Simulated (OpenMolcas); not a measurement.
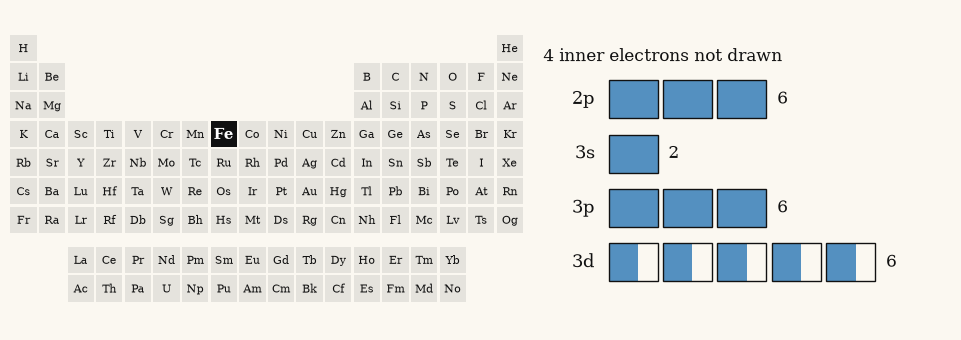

Left, the place of iron in the periodic table; right, the outer shells of the leading configuration of the lowest level: a box for each of the 2l + 1 orbitals, shaded by the share of the shell that is filled, with the electron count at the right.

Multiconfigurational calculation: Fe²⁺ complex (part 1 of 2)

System: Fe²⁺ with 6 ligands (Cl; tetragonal octahedron, 2.54 Å), neutralised by 6 outer point charges of +0.67 e, whose field is part of the energies.
Method: state-averaged CASSCF, active space 6 electrons in the shell 3d, basis ANO-RCC-VDZP on the metal and ANO-RCC-VDZP on the ligands, DKH2 scalar Hamiltonian, spin-orbit coupling by RASSI with atomic mean-field integrals (OpenMolcas).

## The input
```
&GATEWAY
Coord
7

Fe 0.0 0.0 0.0
Cl 2.540000 0.000000 0.000000
Cl 0.000000 2.540000 0.000000
Cl -2.540000 0.000000 0.000000
Cl 0.000000 -2.540000 0.000000
Cl 0.000000 0.000000 2.743200
Cl 0.000000 0.000000 -2.743200
Basis=Fe.ANO-RCC-VDZP,Cl.ANO-RCC-VDZP
Group=XYZ
NoMove
AngMom=0.0 0.0 0.0
AMFI
RICD
XField
3 Angstrom 0
5.140000 0.000000 0.000000 0.666667
0.000000 5.140000 0.000000 0.666667
0.000000 0.000000 5.343200 0.666667
&SEWARD
&RASSCF
FileOrb=start.orb
Symmetry=1
Spin=5
nActEl=6 0 0
Inactive=30 33
Ras2=5 0
CIRoot=5 5 1
SDav=5
CIMx=300
Iter=150 100
PrWF=0.3
OrbListing=Nothing
MaxOrb=0
LevShft=1.0
>>> COPY $Project.JobIph JOB001
&RASSCF
FileOrb=start.orb
Symmetry=1
Spin=3
nActEl=6 0 0
Inactive=30 33
Ras2=5 0
CIRoot=45 45 1
SDav=45
CIMx=300
Iter=150 100
PrWF=0.3
OrbListing=Nothing
MaxOrb=0
LevShft=1.0
>>> COPY $Project.JobIph JOB002
&RASSCF
FileOrb=start.orb
Symmetry=1
Spin=1
nActEl=6 0 0
Inactive=30 33
Ras2=5 0
CIRoot=50 50 1
SDav=50
CIMx=300
Iter=150 100
PrWF=0.3
OrbListing=Nothing
MaxOrb=0
LevShft=1.0
>>> COPY $Project.JobIph JOB003
&RASSI
NrOfJobIphs=3 5 45 50
1 2 3 4 5
1 2 3 4 5 6 7 8 9 10 11 12 13 14 15 16 17 18 19 20 21 22 23 24 25 26 27
28 29 30 31 32 33 34 35 36 37 38 39 40 41 42 43 44 45
1 2 3 4 5 6 7 8 9 10 11 12 13 14 15 16 17 18 19 20 21 22 23 24 25 26 27
28 29 30 31 32 33 34 35 36 37 38 39 40 41 42 43 44 45 46 47 48 49 50
IphNames
JOB001
JOB002
JOB003
EJob
SpinOrbit
DIPRint=1.0
SOCoupling=1000.0
Subsets=2
Property=9
'ANGMOM' 1 'ANGMOM' 2 'ANGMOM' 3 'MLTPL  1' 1 'MLTPL  1' 2 'MLTPL  1' 3
'AMFI' 1 'AMFI' 2 'AMFI' 3
SOProperty=3
'ANGMOM' 1 'ANGMOM' 2 'ANGMOM' 3
```

The file start.orb holds starting orbitals from an earlier step. A driver script formed the levels outside the program, from RASSI's spin-orbit matrix and the active-space energies, averaged over the components of each term or state.

Hardware: 1 thread of Arm Neoverse V2, 24 GiB of memory available, shared host.

Command:
```bash
OMP_NUM_THREADS=1 MOLCAS_MEM=2457 MOLCAS_PROJECT=a pymolcas a.inp > a.log  # once for each step of the input, in one work folder
```

## Output (extracts)
```
--- SEWARD ---
Basis set label: FE.ANO-RCC...5S4P2D1F.

      Electronic valence basis set:
      ------------------
      Associated Effective Charge  26.000000 au
      Associated Actual Charge     26.000000 au
      Nuclear Model: Point charge

      Shell  nPrim  nBasis  Cartesian Spherical Contaminant
         s      21       5        X
         p      15       4        X
         d      10       2                 X
         f       6       1                 X
                  Relativistic Douglas-Kroll-Hess integrals:
                    - DKH order of Hamiltonian: 2
                    - DKH order of Properties : 0
                  Atomic mean-field integrals
--- RASSCF ---
Wave function specifications:
      -----------------------------

      Number of closed shell electrons         126
      Number of electrons in active shells       6
      Max number of holes in RAS1 space          0
      Max nr of electrons in RAS3 space          0
      Number of inactive orbitals               63
      Number of active orbitals                  5
      Number of secondary orbitals              74
      Spin quantum number                      2.0
      State symmetry                             1
Orbital specifications:
      -----------------------

      Symmetry species                           1   2
                                                ag  au
      Frozen orbitals                            0   0
      Inactive orbitals                         30  33
      Active orbitals                            5   0
      RAS1 orbitals                              0   0
      RAS2 orbitals                              5   0
      RAS3 orbitals                              0   0
      Secondary orbitals                        34  40
      Deleted orbitals                           0   0
      Number of basis functions                 69  73
      Number of CSFs                             5
      Number of root(s) required                 5
      Iter CI   SX   CI       RASSCF       Energy    max ROT     max BLB   max BLB  Level Ln srch  Step   QN
          iter iter root      energy       change     param      element    value   shift minimum  type update
 Nr of preliminary CI iterations:   1
      Total energies have been shifted. Add                -4000.00 au
        1   1   11    0   -38.09984869    0.00E+00  -3.93E-02   30  64 1 -1.66E-01*  1.07   0.00    SX    NO
        2   1   11    0   -38.38379497   -2.84E-01*  2.41E-02   30  64 1 -7.99E-02*  0.89   0.00    SX    NO
        3   1   10    0   -38.44563564   -6.18E-02*  1.20E-02   30  64 1 -3.40E-02*  0.87   0.00    SX    NO
        4   1   10    0   -38.45720963   -1.16E-02* -6.39E-03    8  42 1 -2.01E-02*  0.85   0.00    SX    NO
        5   1   10    0   -38.46028430   -3.07E-03* -7.54E-03    8  42 1 -1.31E-02*  0.85   2.26    LS   YES
        6   1    9    0   -38.46166173   -1.38E-03*  2.54E-03    6  46 2 -8.39E-03*  0.84   1.06    QN   YES
        7   1    9    0   -38.46197904   -3.17E-04*  1.71E-03   29  66 2  2.84E-03*  0.84   1.68    LS   YES
        8   1    9    0   -38.46204146   -6.24E-05*  1.33E-03    6  46 2  5.99E-03*  0.84   1.01    QN   YES
        9   1    8    0   -38.46210112   -5.97E-05* -3.77E-04   24  61 1 -1.30E-03*  0.84   1.10    QN   YES
       10   1    8    0   -38.46211028   -9.16E-06* -1.88E-04   27  65 2 -4.00E-04*  0.84   1.50    LS   YES
       11   1    7    0   -38.46211142   -1.14E-06*  1.07E-04   33  68 2 -2.37E-04*  0.84   1.00    QN   YES
       12   1    7    0   -38.46211202   -6.02E-07*  4.32E-05   18  58 2 -9.51E-05   0.84   1.40    LS   YES
       13   1    7    0   -38.46211208   -5.79E-08* -3.86E-05   30  36 1 -9.22E-05   0.84   1.03    QN   YES
       14   1    6    0   -38.46211216   -7.75E-08* -3.32E-05   30  36 1 -5.79E-05   0.84   1.86    LS   YES
       15   1    5    0   -38.46211218   -2.06E-08* -1.16E-05   30  36 1 -2.83E-05   0.84   0.99    QN   YES
       16   1    5    0   -38.46211219   -4.84E-09  -1.81E-05   30  36 1 -2.06E-05   0.84   2.09    QN   YES
      Convergence after 16 iterations
       17   1    5    0   -38.46211219   -2.10E-09  -1.81E-05   30  36 1 -8.28E-06   0.84   2.09    QN   YES
      Natural orbitals and occupation numbers for root  1
      sym 1:   1.000000   2.000000   1.000000   1.000000   1.000000
      Natural orbitals and occupation numbers for root  2
      sym 1:   1.000000   1.000000   1.000000   2.000000   1.000000
      Natural orbitals and occupation numbers for root  3
      sym 1:   2.000000   1.000000   1.000000   1.000000   1.000000
::    RASSCF root number  1 Total energy:  -4038.46840981
::    RASSCF root number  2 Total energy:  -4038.46840981
::    RASSCF root number  3 Total energy:  -4038.46707202
::    RASSCF root number  4 Total energy:  -4038.45711015
::    RASSCF root number  5 Total energy:  -4038.44955915
--- RASSCF ---
Wave function specifications:
      -----------------------------

      Number of closed shell electrons         126
      Number of electrons in active shells       6
      Max number of holes in RAS1 space          0
      Max nr of electrons in RAS3 space          0
      Number of inactive orbitals               63
      Number of active orbitals                  5
      Number of secondary orbitals              74
      Spin quantum number                      1.0
      State symmetry                             1
Orbital specifications:
      -----------------------

      Symmetry species                           1   2
                                                ag  au
      Frozen orbitals                            0   0
      Inactive orbitals                         30  33
      Active orbitals                            5   0
      RAS1 orbitals                              0   0
      RAS2 orbitals                              5   0
      RAS3 orbitals                              0   0
      Secondary orbitals                        34  40
      Deleted orbitals                           0   0
      Number of basis functions                 69  73
      Number of CSFs                            45
      Number of root(s) required                45
      Iter CI   SX   CI       RASSCF       Energy    max ROT     max BLB   max BLB  Level Ln srch  Step   QN
          iter iter root      energy       change     param      element    value   shift minimum  type update
 Nr of preliminary CI iterations:   1
      Total energies have been shifted. Add                -4000.00 au
        1   1    9    0   -38.31030895    0.00E+00  -8.67E-03   35  41 1 -1.97E-02*  0.85   0.00    SX    NO
        2   1    9    0   -38.31127268   -9.64E-04*  6.67E-03   21  46 2 -1.37E-02*  0.87   0.00    SX    NO
        3   1    8    0   -38.31147397   -2.01E-04* -3.18E-03   32  38 1 -3.09E-03*  0.86   0.00    SX    NO
        4   1    8    0   -38.31152539   -5.14E-05* -2.07E-03   21  46 2 -1.87E-03*  0.86   0.00    SX    NO
        5   1    7    0   -38.31154006   -1.47E-05* -1.86E-03   23  35 1 -9.24E-04*  0.86   1.91    LS   YES
        6   1    7    0   -38.31154444   -4.38E-06* -7.32E-04   21  46 2  1.59E-03*  0.86   1.02    QN   YES
        7   1    7    0   -38.31154653   -2.09E-06*  6.51E-05   35  41 1  2.29E-04*  0.86   0.89    QN   YES
        8   1    6    0   -38.31154664   -1.11E-07* -4.76E-05   23  41 1 -5.95E-05   0.86   1.42    QN   YES
        9   1    5    0   -38.31154667   -3.10E-08* -2.89E-05   33  36 1 -2.40E-05   0.86   1.21    QN   YES
       10   1    5    0   -38.31154668   -4.67E-09  -1.64E-05   33  39 1 -1.34E-05   0.86   1.56    QN   YES
      Convergence after 10 iterations
       11   1    5    0   -38.31154668   -1.16E-09  -1.64E-05   20  44 2 -5.85E-06   0.86   1.56    QN   YES
      Natural orbitals and occupation numbers for root  1
      sym 1:   1.115960   1.830192   0.188281   1.808936   1.056632
      Natural orbitals and occupation numbers for root  2
      sym 1:   1.830192   1.115960   1.056632   1.808936   0.188281
      Natural orbitals and occupation numbers for root  3
      sym 1:   1.700695   1.700695   0.385565   1.229506   0.983539
::    RASSCF root number  1 Total energy:  -4038.37855677
::    RASSCF root number  2 Total energy:  -4038.37855677
::    RASSCF root number  3 Total energy:  -4038.37430817
::    RASSCF root number  4 Total energy:  -4038.37166939
::    RASSCF root number  5 Total energy:  -4038.37006547
::    RASSCF root number  6 Total energy:  -4038.37006547
::    RASSCF root number  7 Total energy:  -4038.36788014
::    RASSCF root number  8 Total energy:  -4038.36433689
::    RASSCF root number  9 Total energy:  -4038.36433689
::    RASSCF root number 10 Total energy:  -4038.36043066
::    RASSCF root number 11 Total energy:  -4038.35912084
::    RASSCF root number 12 Total energy:  -4038.35480010
::    RASSCF root number 13 Total energy:  -4038.35420047
::    RASSCF root number 14 Total energy:  -4038.35420047
::    RASSCF root number 15 Total energy:  -4038.35285343
::    RASSCF root number 16 Total energy:  -4038.34945973
::    RASSCF root number 17 Total energy:  -4038.34945973
::    RASSCF root number 18 Total energy:  -4038.34518018
::    RASSCF root number 19 Total energy:  -4038.34518018
::    RASSCF root number 20 Total energy:  -4038.34407505
::    RASSCF root number 21 Total energy:  -4038.34226183
::    RASSCF root number 22 Total energy:  -4038.34160115
::    RASSCF root number 23 Total energy:  -4038.34134340
::    RASSCF root number 24 Total energy:  -4038.34134340
::    RASSCF root number 25 Total energy:  -4038.33818913
::    RASSCF root number 26 Total energy:  -4038.33445554
::    RASSCF root number 27 Total energy:  -4038.32944081
::    RASSCF root number 28 Total energy:  -4038.32768290
::    RASSCF root number 29 Total energy:  -4038.32768290
::    RASSCF root number 30 Total energy:  -4038.32727177
--- RASSCF ---
Wave function specifications:
      -----------------------------

      Number of closed shell electrons         126
      Number of electrons in active shells       6
      Max number of holes in RAS1 space          0
      Max nr of electrons in RAS3 space          0
      Number of inactive orbitals               63
      Number of active orbitals                  5
      Number of secondary orbitals              74
      Spin quantum number                      0.0
      State symmetry                             1
Orbital specifications:
      -----------------------

      Symmetry species                           1   2
                                                ag  au
      Frozen orbitals                            0   0
      Inactive orbitals                         30  33
      Active orbitals                            5   0
      RAS1 orbitals                              0   0
      RAS2 orbitals                              5   0
      RAS3 orbitals                              0   0
      Secondary orbitals                        34  40
      Deleted orbitals                           0   0
      Number of basis functions                 69  73
      Number of CSFs                            50
      Number of root(s) required                50
      Iter CI   SX   CI       RASSCF       Energy    max ROT     max BLB   max BLB  Level Ln srch  Step   QN
          iter iter root      energy       change     param      element    value   shift minimum  type update
 Nr of preliminary CI iterations:   1
      Total energies have been shifted. Add                -4000.00 au
        1   1    8    0   -38.23691744    0.00E+00  -3.79E-03   33  39 1 -8.60E-03*  0.86   0.00    SX    NO
        2   1    8    0   -38.23718193   -2.64E-04*  3.04E-03   21  46 2 -6.61E-03*  0.87   0.00    SX    NO
        3   1    7    0   -38.23724700   -6.51E-05* -1.56E-03   34  37 1 -1.53E-03*  0.87   0.00    SX    NO
        4   1    7    0   -38.23726646   -1.95E-05* -1.04E-03   21  46 2 -9.38E-04*  0.87   0.00    SX    NO
        5   1    7    0   -38.23727285   -6.38E-06* -1.20E-03   23  35 1 -4.98E-04*  0.87   2.16    LS   YES
        6   1    7    0   -38.23727547   -2.62E-06* -3.09E-04   21  46 2  1.03E-03*  0.87   1.02    QN   YES
        7   1    6    0   -38.23727622   -7.57E-07*  4.23E-05   33  39 1  1.53E-04*  0.87   0.85    QN   YES
        8   1    6    0   -38.23727628   -5.66E-08*  2.44E-05   22  36 1 -4.92E-05   0.87   1.43    QN   YES
        9   1    5    0   -38.23727629   -1.23E-08*  1.69E-05   22  36 1 -2.73E-05   0.87   1.42    QN   YES
       10   1    5    0   -38.23727629   -2.40E-09   6.71E-06   22  36 1 -1.03E-05   0.87   1.35    QN   YES
      Convergence after 10 iterations
       11   1    5    0   -38.23727629   -4.20E-10   6.71E-06   22  36 1 -3.30E-06   0.87   1.35    QN   YES
      Natural orbitals and occupation numbers for root  1
      sym 1:   1.910263   0.174642   1.892423   1.892423   0.130249
      Natural orbitals and occupation numbers for root  2
      sym 1:   0.122070   1.926061   1.945155   1.005817   1.000897
      Natural orbitals and occupation numbers for root  3
      sym 1:   1.926061   1.005817   1.000897   1.945155   0.122070
::    RASSCF root number  1 Total energy:  -4038.34025232
::    RASSCF root number  2 Total energy:  -4038.33215758
::    RASSCF root number  3 Total energy:  -4038.33215758
::    RASSCF root number  4 Total energy:  -4038.32836568
::    RASSCF root number  5 Total energy:  -4038.32241718
::    RASSCF root number  6 Total energy:  -4038.32138366
::    RASSCF root number  7 Total energy:  -4038.32138366
::    RASSCF root number  8 Total energy:  -4038.31914024
::    RASSCF root number  9 Total energy:  -4038.31346201
::    RASSCF root number 10 Total energy:  -4038.31339186
::    RASSCF root number 11 Total energy:  -4038.31042077
::    RASSCF root number 12 Total energy:  -4038.31034201
::    RASSCF root number 13 Total energy:  -4038.31034201
::    RASSCF root number 14 Total energy:  -4038.30859004
::    RASSCF root number 15 Total energy:  -4038.30654084
::    RASSCF root number 16 Total energy:  -4038.30441689
::    RASSCF root number 17 Total energy:  -4038.30441689
::    RASSCF root number 18 Total energy:  -4038.30108551
::    RASSCF root number 19 Total energy:  -4038.30016762
::    RASSCF root number 20 Total energy:  -4038.29489373
::    RASSCF root number 21 Total energy:  -4038.29489373
::    RASSCF root number 22 Total energy:  -4038.29387296
::    RASSCF root number 23 Total energy:  -4038.27896276
::    RASSCF root number 24 Total energy:  -4038.27723658
::    RASSCF root number 25 Total energy:  -4038.27317141
::    RASSCF root number 26 Total energy:  -4038.27317141
::    RASSCF root number 27 Total energy:  -4038.25943225
::    RASSCF root number 28 Total energy:  -4038.25923505
::    RASSCF root number 29 Total energy:  -4038.24028595
::    RASSCF root number 30 Total energy:  -4038.23987325
```

(Continued in part 2.) Outcome of the run: converged.

Timing: the OpenMolcas run behind this (7 atoms in its input) needed 41 s (wall time) on one thread of Arm Neoverse V2. The machine was shared, so the time is rough.
